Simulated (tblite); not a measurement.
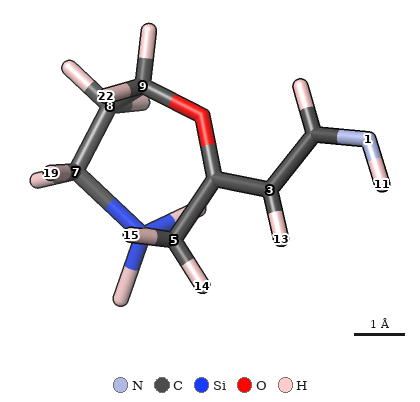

Fig. 1: The input geometry (stick view, seen at a tilt; atoms are numbered from 1 in the order of the input). Bond lengths as drawn: C–C 1.35 to 1.51 Å, C–H 1.08 to 1.14 Å, C–N 1.29 Å, C–O 1.38 to 1.39 Å, C–Si 1.88 to 1.89 Å, H–N 1.03 Å and H–Si 1.46 Å.

**C₇H₁₃NOSi: geometry relaxation (part 1 of 4)**

The run: geometry relaxation of C₇H₁₃NOSi. Method and program: GFN2-xTB geometry optimisation, gas phase (tblite 0.8.0).

It belongs to a series of runs on one base structure; here: O inserted into a C-C bond.

### Input
```
{"job": {"kind": "relax", "xc": "GFN2-xTB", "basis": "xTB"}, "charge": 0, "multiplicity": 1}
N      4.266600     0.889700    -0.778700
C      2.976400     0.842400    -0.683100
C      2.275000    -0.108500     0.177100
C      0.929100    -0.066400     0.198300
C      0.332000    -1.096300     1.123400
Si    -1.180800    -1.742900     0.185600
C     -2.461300    -0.383300     0.363800
C     -2.138000     0.625500    -0.705200
C     -0.942100     1.482300    -0.380200
O      0.285200     0.871100    -0.578100
H      4.841600     0.233800    -0.237700
H      2.389800     1.546400    -1.260600
H      2.817200    -0.829600     0.786600
H      1.038100    -1.920500     1.352200
H     -0.031300    -0.555400     2.007200
H     -0.760800    -1.820400    -1.211100
H     -1.632500    -3.028500     0.705000
H     -3.495700    -0.780100     0.338900
H     -2.315500     0.146800     1.350000
H     -2.101500     0.164300    -1.708000
H     -3.014500     1.348300    -0.733100
H     -1.072500     1.790900     0.677900
H     -1.009200     2.417400    -0.980100
```

The first line tells a small driver script what to run in tblite; the rest is the geometry in Å.

Machine: 1 CPU thread, shared host.

Launched with:
```bash
OMP_NUM_THREADS=1 python <driver script> task.json out
```

### What the program printed
```
step      E/eV     max force
  0    -823.19702    2.943
  1    -823.46264    2.155
  2    -823.57177    1.158
  3    -823.66621    0.648
  4    -823.73211    0.440
  5    -823.75406    0.437
  6    -823.78303    0.340
  7    -823.80126    0.328
  8    -823.81972    0.276
  9    -823.83333    0.256
 10    -823.84836    0.226
 11    -823.86334    0.254
 12    -823.87750    0.240
 13    -823.88971    0.253
 14    -823.90193    0.244
 15    -823.91663    0.331
 16    -823.93332    0.331
 17    -823.94792    0.244
 18    -823.95873    0.214
 19    -823.96715    0.183
 20    -823.97503    0.229
 21    -823.98335    0.225
 22    -823.99132    0.202
 23    -823.99790    0.174
 24    -824.00289    0.163
 25    -824.00662    0.139
 26    -824.00945    0.127
 27    -824.01179    0.096
 28    -824.01395    0.100
 29    -824.01612    0.112
 30    -824.01853    0.106
 31    -824.02107    0.109
 32    -824.02334    0.107
 33    -824.02523    0.115
 34    -824.02707    0.096
 35    -824.02920    0.117
 36    -824.03152    0.107
 37    -824.03358    0.097
 38    -824.03525    0.094
 39    -824.03698    0.102
 40    -824.03929    0.121
 41    -824.04206    0.130
 42    -824.04444    0.110
 43    -824.04598    0.088
 44    -824.04715    0.096
 45    -824.04859    0.102
 46    -824.05125    0.120
 47    -824.05353    0.098
 48    -824.05567    0.092
 49    -824.05756    0.097
 50    -824.05968    0.100
 51    -824.06196    0.100
 52    -824.06394    0.086
 53    -824.06539    0.083
 54    -824.06662    0.085
 55    -824.06789    0.073
 56    -824.06918    0.066
 57    -824.07044    0.076
 58    -824.07164    0.125
 59    -824.07311    0.121
 60    -824.07498    0.091
 61    -824.07624    0.070
 62    -824.07727    0.070
 63    -824.07844    0.080
 64    -824.07966    0.077
 65    -824.08089    0.076
 66    -824.08206    0.074
 67    -824.08333    0.074
 68    -824.08448    0.068
 69    -824.08537    0.071
 70    -824.08632    0.074
 71    -824.08737    0.065
 72    -824.08852    0.077
 73    -824.08957    0.066
 74    -824.09052    0.079
 75    -824.09159    0.080
 76    -824.09299    0.095
 77    -824.09486    0.098
 78    -824.09679    0.095
 79    -824.09830    0.089
 80    -824.09993    0.095
 81    -824.10216    0.142
 82    -824.10392    0.132
 83    -824.10536    0.080
 84    -824.10626    0.075
 85    -824.10734    0.068
 86    -824.10823    0.093
 87    -824.10938    0.070
 88    -824.11021    0.060
 89    -824.11094    0.071
 90    -824.11189    0.066
 91    -824.11291    0.086
 92    -824.11405    0.090
 93    -824.11507    0.064
 94    -824.11601    0.055
 95    -824.11671    0.053
 96    -824.11735    0.054
 97    -824.11793    0.046
 98    -824.11838    0.040
 99    -824.11875    0.040
100    -824.11909    0.045
101    -824.11941    0.042
102    -824.11966    0.031
103    -824.11981    0.025
104    -824.11991    0.025
105    -824.12000    0.020
106    -824.12010    0.022
107    -824.12021    0.025
108    -824.12034    0.031
109    -824.12048    0.033
110    -824.12063    0.026
111    -824.12075    0.026
112    -824.12083    0.020
113    -824.12088    0.017
114    -824.12095    0.018
115    -824.12106    0.023
116    -824.12120    0.022
117    -824.12134    0.027
118    -824.12144    0.028
119    -824.12152    0.024
120    -824.12158    0.020
121    -824.12164    0.017
122    -824.12168    0.016
123    -824.12170    0.013
124    -824.12173    0.011
125    -824.12175    0.013
126    -824.12177    0.013
127    -824.12179    0.009
```

### Trajectory as extended XYZ (Å, eV, eV/Å), 36 of the 128 frames kept, from step=0 to step=127
```
23
Properties=species:S:1:pos:R:3:forces:R:3 step=0 energy=-823.19702
N     4.2666    0.8897   -0.7787   -1.3060   0.6140  -0.4500
C     2.9764    0.8424   -0.6831    2.5630  -1.1310   0.9030
C     2.2750   -0.1085    0.1771    0.0940   1.1460  -1.1340
C     0.9291   -0.0664    0.1983    0.3880  -0.1610   0.9120
C     0.3320   -1.0963    1.1234   -1.0170   0.3540  -0.3760
Si   -1.1808   -1.7429    0.1856    0.0820  -0.8490   0.0600
C    -2.4613   -0.3833    0.3638   -0.0440  -0.0840   1.1990
C    -2.1380    0.6255   -0.7052   -2.4590   1.0640  -0.8200
C    -0.9421    1.4823   -0.3802   -0.6450   0.1900   0.9340
O     0.2852    0.8711   -0.5781    1.1770  -0.6290  -0.2450
H     4.8416    0.2338   -0.2377   -0.6890   0.0350  -0.0190
H     2.3898    1.5464   -1.2606    0.1990  -0.1290   0.0800
H     2.8172   -0.8296    0.7866   -0.0950   0.3410  -0.4210
H     1.0381   -1.9205    1.3522   -0.3830   0.9840   0.0580
H    -0.0313   -0.5554    2.0072    0.3490  -0.4730   0.1600
H    -0.7608   -1.8204   -1.2111   -0.0760  -0.2420  -0.1460
H    -1.6325   -3.0285    0.7050   -0.0300  -0.0830   0.0320
H    -3.4957   -0.7801    0.3389    0.5550   0.4870  -0.1850
H    -2.3155    0.1468    1.3500   -0.4630  -0.6100  -0.7320
H    -2.1015    0.1643   -1.7080    0.2420   0.2420   0.4200
H    -3.0145    1.3483   -0.7331    0.7170  -0.5080  -0.1900
H    -1.0725    1.7909    0.6779    0.2370   0.0550  -0.1140
H    -1.0092    2.4174   -0.9801    0.6050  -0.6130   0.0740
23
Properties=species:S:1:pos:R:3:forces:R:3 step=4 energy=-823.73211
N     4.2937    0.9269   -0.8094    0.0170  -0.0760   0.0710
C     3.0402    0.8296   -0.6722    0.1430   0.0760  -0.0790
C     2.2908   -0.0786    0.1449    0.1700   0.1060   0.0000
C     0.9516   -0.0471    0.2376   -0.2440   0.1500  -0.1390
C     0.2796   -1.0649    1.1023    0.0630   0.2830   0.0630
Si   -1.1952   -1.7864    0.1726   -0.0650   0.0320  -0.0460
C    -2.4584   -0.3914    0.3735   -0.1650  -0.0420   0.0160
C    -2.2098    0.6479   -0.7025    0.1250   0.2780  -0.0380
C    -0.9624    1.4587   -0.3509    0.1880   0.0300   0.2100
O     0.2999    0.8344   -0.5772   -0.2620  -0.0580  -0.0350
H     4.7933    0.2415   -0.2443    0.2110  -0.0490   0.0240
H     2.4316    1.5126   -1.2351   -0.1090   0.3280  -0.2720
H     2.8134   -0.7980    0.7450    0.2710  -0.1800   0.0550
H     1.0032   -1.8333    1.3573    0.0880   0.0280   0.0350
H    -0.0141   -0.5910    2.0346   -0.2010   0.0110   0.1860
H    -0.7713   -1.8487   -1.2247   -0.0910  -0.2480  -0.1110
H    -1.6406   -3.0557    0.7164   -0.0430  -0.1690   0.0810
H    -3.4753   -0.7524    0.3275   -0.3150  -0.1090  -0.1230
H    -2.3523    0.1143    1.3355   -0.0920  -0.1640   0.0910
H    -2.0895    0.1845   -1.6836   -0.0360   0.0950   0.0350
H    -3.0354    1.3630   -0.7555   -0.0260  -0.0520  -0.0180
H    -1.0496    1.7967    0.6916    0.1270  -0.0830   0.0290
H    -0.9483    2.3644   -0.9733    0.2490  -0.1850  -0.0350
23
Properties=species:S:1:pos:R:3:forces:R:3 step=7 energy=-823.80126
N     4.3131    0.9300   -0.8118   -0.0080  -0.0830   0.0540
C     3.0578    0.8436   -0.6850   -0.1990   0.0240  -0.0080
C     2.3023   -0.0640    0.1417   -0.1240   0.0440   0.0030
C     0.9521   -0.0276    0.2367    0.2670  -0.1570   0.1070
C     0.2703   -1.0326    1.1065   -0.0330  -0.1510   0.1080
Si   -1.2064   -1.7949    0.1660    0.0590   0.0460   0.1190
C    -2.4793   -0.3963    0.3663   -0.1550  -0.0230   0.0120
C    -2.2108    0.6686   -0.6931   -0.1580  -0.1060   0.0690
C    -0.9532    1.4535   -0.3291   -0.0800   0.0710  -0.0660
O     0.2790    0.8152   -0.5852    0.2390  -0.1110  -0.1780
H     4.8048    0.2380   -0.2434    0.1370   0.0230  -0.0250
H     2.4413    1.5332   -1.2530    0.1420   0.0980  -0.0800
H     2.8385   -0.8010    0.7323   -0.0150   0.1550  -0.1260
H     0.9999   -1.7988    1.3616    0.0430  -0.0010   0.0130
H    -0.0336   -0.5988    2.0618   -0.1530   0.1120  -0.0930
H    -0.7869   -1.8882   -1.2397   -0.1160  -0.1880   0.0670
H    -1.6464   -3.0797    0.7281    0.0700   0.1550  -0.0310
H    -3.5036   -0.7553    0.3087   -0.0820  -0.0150  -0.1450
H    -2.3758    0.0854    1.3447   -0.1200  -0.1610  -0.0250
H    -2.0892    0.2036   -1.6733    0.0250   0.1050   0.0020
H    -3.0509    1.3697   -0.7637    0.1500  -0.0110   0.0870
H    -1.0271    1.7911    0.7079    0.0980  -0.0090   0.1480
H    -0.9008    2.3324   -0.9749    0.0130   0.1840  -0.0130
23
Properties=species:S:1:pos:R:3:forces:R:3 step=11 energy=-823.86334
N     4.3176    0.9211   -0.8080    0.0540   0.0960  -0.0960
C     3.0577    0.8595   -0.6970    0.1700  -0.0130   0.0090
C     2.3049   -0.0431    0.1364   -0.0290  -0.0060  -0.0410
C     0.9621   -0.0346    0.2468   -0.1670   0.0500  -0.1370
C     0.2632   -1.0262    1.1234    0.0500   0.0390  -0.1060
Si   -1.2106   -1.7886    0.1768   -0.0460  -0.0090  -0.0630
C    -2.5198   -0.4152    0.3565    0.1090   0.0050  -0.0650
C    -2.2175    0.6730   -0.6718    0.1610   0.1360  -0.0440
C    -0.9398    1.4520   -0.3198    0.1060  -0.0870   0.0400
O     0.2844    0.7775   -0.6104   -0.2180   0.0510   0.1110
H     4.8366    0.2401   -0.2481   -0.1440   0.0170  -0.0140
H     2.4832    1.5715   -1.2848    0.0580  -0.0460   0.0470
H     2.8654   -0.7724    0.7003    0.0760  -0.0070   0.0970
H     1.0068   -1.7768    1.3789   -0.0580  -0.0690   0.1740
H    -0.0825   -0.5789    2.0611    0.0450   0.0450  -0.1330
H    -0.8293   -1.9662   -1.2308   -0.0450  -0.0430   0.0680
H    -1.6362   -3.0684    0.7367    0.0030  -0.0090   0.1190
H    -3.5476   -0.7640    0.2565    0.0910  -0.0300  -0.1210
H    -2.4316    0.0267    1.3524   -0.1800  -0.0130   0.0100
H    -2.0853    0.2401   -1.6646   -0.0170  -0.0310  -0.0020
H    -3.0428    1.3842   -0.7465    0.0260   0.0810   0.1430
H    -0.9796    1.7770    0.7335    0.0960  -0.0830  -0.1940
H    -0.8640    2.3386   -0.9677   -0.1410  -0.0720   0.1980
23
Properties=species:S:1:pos:R:3:forces:R:3 step=15 energy=-823.91663
N     4.3395    0.9324   -0.8241   -0.0010  -0.0550   0.0810
C     3.0810    0.8734   -0.7082   -0.0990   0.0520  -0.0780
C     2.3081   -0.0260    0.1202    0.1440  -0.0180  -0.0090
C     0.9616   -0.0408    0.2296    0.2680  -0.0740  -0.0720
C     0.2631   -1.0219    1.1148   -0.0030   0.0060  -0.0280
Si   -1.2215   -1.7902    0.1821    0.0260  -0.1040   0.0520
C    -2.5381   -0.4261    0.3325   -0.0300   0.0010   0.0360
C    -2.2064    0.6940   -0.6550   -0.1510  -0.1010   0.0580
C    -0.9194    1.4346   -0.3057   -0.0680   0.0520   0.0370
O     0.2661    0.7454   -0.6309    0.2210  -0.0370  -0.2370
H     4.8353    0.2453   -0.2564    0.0730  -0.0580   0.0230
H     2.5374    1.5965   -1.3029   -0.1940   0.0300  -0.0180
H     2.8966   -0.7349    0.6888   -0.1100  -0.0200   0.0940
H     0.9918   -1.7659    1.4394   -0.0940   0.0520  -0.0120
H    -0.1179   -0.5430    2.0211    0.0520   0.0870  -0.0390
H    -0.8816   -2.0556   -1.2117    0.0430   0.0330  -0.1200
H    -1.6253   -3.0565    0.7820   -0.0490  -0.0420   0.1860
H    -3.5567   -0.7795    0.1644    0.1140  -0.0690  -0.1660
H    -2.5358   -0.0347    1.3549   -0.0190   0.0930  -0.0810
H    -2.0863    0.2734   -1.6559   -0.0720   0.0580   0.0030
H    -3.0206    1.4214   -0.6900    0.0220   0.0450   0.0340
H    -0.9107    1.7454    0.7371   -0.0610  -0.0350   0.3230
H    -0.8649    2.3401   -0.9159   -0.0090   0.1060  -0.0690
23
Properties=species:S:1:pos:R:3:forces:R:3 step=18 energy=-823.95873
N     4.3565    0.9383   -0.8288   -0.0700  -0.0020   0.0290
C     3.0951    0.8890   -0.7269    0.0060  -0.0420   0.0220
C     2.3323   -0.0187    0.1051   -0.0660  -0.0250  -0.0100
C     0.9859   -0.0535    0.1923   -0.0450  -0.0480   0.0110
C     0.2684   -1.0137    1.0961   -0.0580   0.0520  -0.0340
Si   -1.2268   -1.8075    0.1901    0.0390  -0.0270   0.0140
C    -2.5484   -0.4330    0.3161    0.0030  -0.2090  -0.0260
C    -2.2062    0.7064   -0.6375    0.0560  -0.0400   0.1030
C    -0.9058    1.4261   -0.2860    0.1310  -0.0380  -0.0060
O     0.2697    0.7244   -0.6729    0.0740   0.0270   0.1070
H     4.8373    0.2398   -0.2591    0.0380   0.0040  -0.0210
H     2.5437    1.6172   -1.3169   -0.0540  -0.1040   0.0620
H     2.9077   -0.7149    0.7064   -0.0650   0.0570  -0.0400
H     0.9629   -1.7573    1.4913    0.0260   0.1120  -0.1810
H    -0.1305   -0.4972    1.9745    0.0410   0.1300  -0.0530
H    -0.9138   -2.1143   -1.2123    0.0060   0.0610   0.0830
H    -1.6260   -3.0553    0.8552   -0.0020   0.1280   0.0640
H    -3.5385   -0.8071    0.0627   -0.0390  -0.0890  -0.0640
H    -2.6245   -0.0625    1.3428    0.0440   0.0480  -0.0850
H    -2.1023    0.3045   -1.6494   -0.0820   0.1390   0.0430
H    -2.9973    1.4578   -0.6324   -0.0790  -0.0090  -0.0400
H    -0.8658    1.7074    0.7731   -0.0410  -0.1500   0.0180
H    -0.8783    2.3509   -0.8733    0.1370   0.0240   0.0030
23
Properties=species:S:1:pos:R:3:forces:R:3 step=22 energy=-823.99132
N     4.3602    0.9427   -0.8271    0.0160   0.0090  -0.0230
C     3.0997    0.8874   -0.7319   -0.0490  -0.0510   0.0380
C     2.3360   -0.0213    0.0930    0.0060  -0.0580   0.0280
C     0.9923   -0.0659    0.1676   -0.0220   0.0980  -0.0150
C     0.2602   -0.9953    1.0786    0.0250   0.0300   0.0400
Si   -1.2245   -1.8219    0.2002   -0.0640   0.0940   0.0300
C    -2.5590   -0.4645    0.2955   -0.0390   0.1790  -0.0840
C    -2.1999    0.7118   -0.6129   -0.0620   0.0290  -0.1480
C    -0.8816    1.4129   -0.2697   -0.1450  -0.0160   0.0220
O     0.2849    0.7216   -0.6865   -0.0650   0.0770  -0.0740
H     4.8459    0.2388   -0.2665   -0.0090   0.0410  -0.0180
H     2.5352    1.6091   -1.3144    0.0020  -0.0310  -0.0030
H     2.9062   -0.6960    0.7132    0.0490  -0.1150   0.0280
H     0.9526   -1.7272    1.4872    0.0770   0.0110  -0.0320
H    -0.1310   -0.4351    1.9323    0.0000   0.0310   0.0180
H    -0.9322   -2.1425   -1.1976    0.0490  -0.0060   0.0100
H    -1.6276   -3.0292    0.9243    0.0050   0.0240   0.0520
H    -3.5320   -0.8474   -0.0194    0.0550   0.0040   0.0650
H    -2.6773   -0.0810    1.3140   -0.0200  -0.1590  -0.0340
H    -2.1298    0.3559   -1.6395    0.0410  -0.0110  -0.1270
H    -2.9902    1.4713   -0.5945    0.0540  -0.0760   0.1190
H    -0.8409    1.6478    0.8007    0.0350  -0.0330  -0.0200
H    -0.8520    2.3549   -0.8363    0.0630  -0.0700   0.1280
```

The GFN2-xTB geometry optimisation behind this (23 atoms in its input) needed 2.2 s (wall time) on one thread of Arm Neoverse N1, with a peak memory of 0.18 GiB. The machine was shared, so the time is rough.
